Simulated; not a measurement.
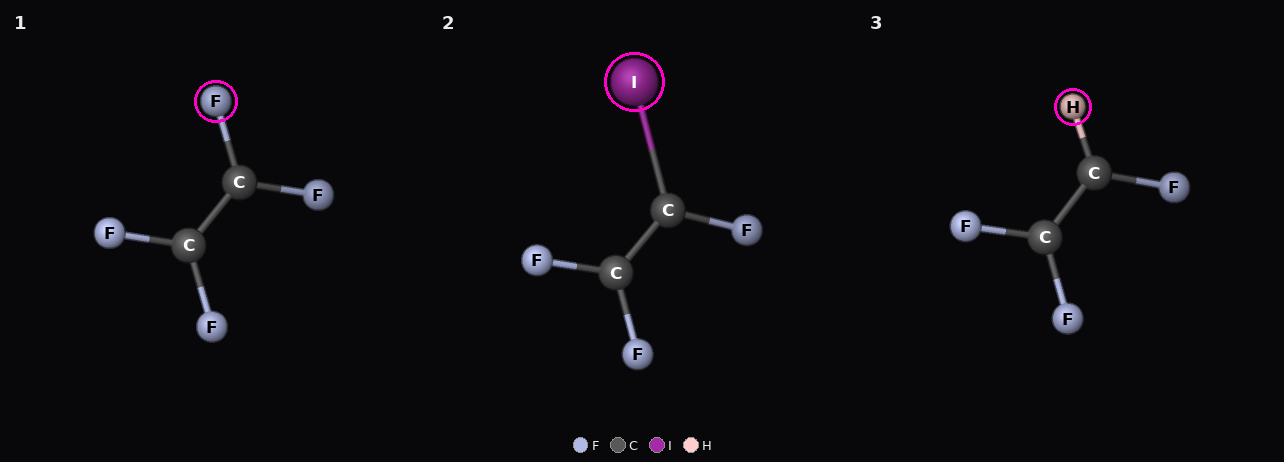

3 molecules with one skeleton, seen from the same side and at one scale; the atom that differs is circled. Charge 0, singlet. Computed geometries: PBE0-D4/def2-TZVP optimisations, one conformation each. Properties computed with an electronic-structure code. Elements past Kr carry core potentials.

One atom differs, called X below: F in panel 1, I in panel 2, H in panel 3. Their formulas are C2F4 (`FC(F)=C(F)F`), C2F3I (`FC(F)=C(F)I`), C2HF3 (`FC=C(F)F`).

### Rank them by the length of X–C, lowest first (PBE0-D4/def2-TZVP).

3 (H), 1 (F), 2 (I).

### Rank them by the HOMO–LUMO gap, lowest first (B3LYP-D4/def2-TZVPP).

2 (I), 3 (H), 1 (F).

Give the values. With PBE0-D4/def2-TZVP: length of X–C (Å), angle X–C–F (°), harmonic zero-point energy (kJ/mol). With B3LYP-D4/def2-TZVPP: HOMO energy (Kohn–Sham orbital) (eV), HOMO–LUMO gap (eV), dipole moment (D).

```tsv
quantity	1 (F)	2 (I)	3 (H)
length of X–C (Å)	1.310	2.055	1.080
angle X–C–F (°)	113.3	116.5	116.4
HOMO energy (Kohn–Sham orbital) (eV)	−7.35	−6.98	−7.36
HOMO–LUMO gap (eV)	7.87	5.43	7.63
dipole moment (D)	0.00	0.90	1.22
harmonic zero-point energy (kJ/mol)	57.8	50.9	78.0
```

Wall-clock times with 6 atoms in the input: B3LYP-D4/def2-TZVPP single point (3 runs), 1.8 to 2.9 s each; PBE0-D4/def2-TZVP relaxation (3 runs), 12 to 18 s each; PBE0-D4/def2-TZVP vibrational analysis (3 runs), 42 to 95 s each. They ran on 2 to 4 threads (processor not recorded). Each time covers all that its run computed. The program was a development build.
